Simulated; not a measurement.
C3H8GeO

```yaml
atoms:
  - { symbol: C, position_ang: [-2.5977, -1.9324, 2.0025] }
  - { symbol: C, position_ang: [-0.5395, 0.3300, 0.4570] }
  - { symbol: C, position_ang: [0.7371, -0.5523, 0.5206] }
  - { symbol: Ge, position_ang: [-1.1049, -0.6678, 2.0751] }
  - { symbol: O, position_ang: [0.5039, -1.4235, 1.6415] }
  - { symbol: H, position_ang: [-3.5540, -1.4044, 2.1439] }
  - { symbol: H, position_ang: [-2.4933, -2.6802, 2.8038] }
  - { symbol: H, position_ang: [-2.6111, -2.4505, 1.0327] }
  - { symbol: H, position_ang: [-1.0647, 0.0665, 3.4399] }
  - { symbol: H, position_ang: [-0.3678, 1.4087, 0.5808] }
  - { symbol: H, position_ang: [-1.1658, 0.1657, -0.4322] }
  - { symbol: H, position_ang: [1.6511, 0.0498, 0.6826] }
  - { symbol: H, position_ang: [0.8922, -1.1455, -0.4000] }
```

Geometry: B3LYP/def2-SVP.

Computed with an electronic-structure code, isolated molecule in a Gaussian basis; Kohn-Sham density functional theory, functional PBE0.

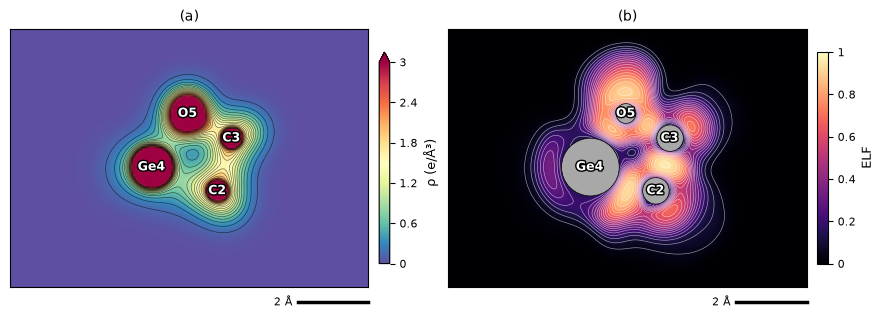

Figure 1. (a) electron density; (b) electron localisation function on the plane of atoms C2, Ge4 and O5. Grey discs cover the atomic cores in the ELF map.

Question: Read the bonding off the picture.

Answer: The plane passes through C, Ge and O nuclei.
C–O (1.44 Å): ρ at the midpoint is about 2 e/Å³, with its minimum of 1.7 e/Å³ about 0.5 Å from C; the ELF peaks at about 0.90 between the atoms; a polar covalent bond.
C–C (1.55 Å): ρ at the midpoint is about 1.6 e/Å³; the ELF peaks at about 0.95 between the atoms, as expected for a covalent bond.
Ge–O (1.83 Å): the density is about 0.88 e/Å³ at the midpoint; the ELF peaks at about 0.85 in the valence shell of O, 0.6 Å from its nucleus, and is about 0.35 at the midpoint.
C–Ge (1.98 Å): ρ at the midpoint is about 0.83 e/Å³; the ELF peaks at about 0.90 in the valence shell of C, 0.7 Å from its nucleus, and is about 0.70 at the midpoint.
The ELF also peaks beside O5, away from the bonds: lone-pair regions.

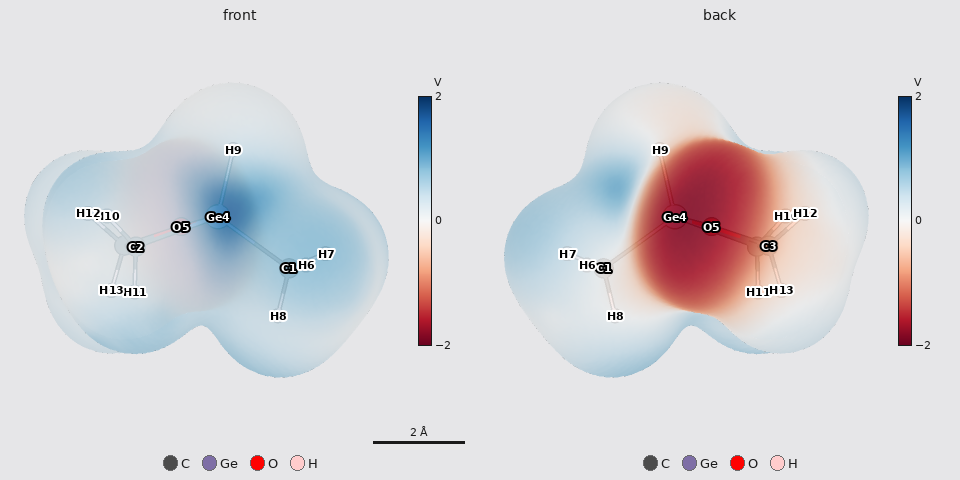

Figure 2. The molecular electrostatic potential painted on the density surface at 0.001 e/bohr³, seen from the front and from behind; red is negative and blue positive.

Question: Describe the electrostatic potential map.

Answer: The most negative region (about −1.7 V, or −39 kcal/mol for a unit charge) lies over O5, the most positive (about +1.2 V, or +28 kcal/mol for a unit charge) over Ge4. O5 is a likely acceptor of a hydrogen bond.

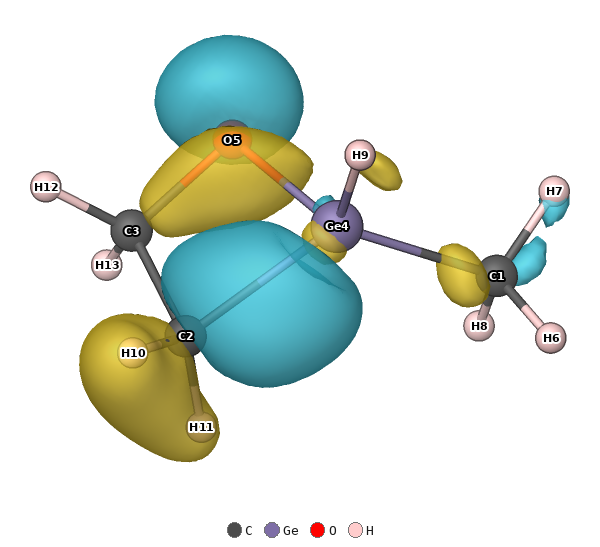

Figure 3. The HOMO−1 at ±0.15 Å⁻³ᐟ² (yellow and cyan are the two phases), seen from one side.

Question: Describe this orbital and give its energy.

Answer: It lies mainly on O5 (about 30 %), C2 (about 30 %) and Ge4 (about 20 %). Its energy is −7.98 eV.

The run behind this (13 atoms in its input) took 7.8 s on 2 threads of Intel Xeon. Command: `dft run input.yaml --threads 2 --pin off --max-ram 4350MiB --events-out events.jsonl --progress --plain --runs-dir runs`. The host was shared, and the program was a development build.
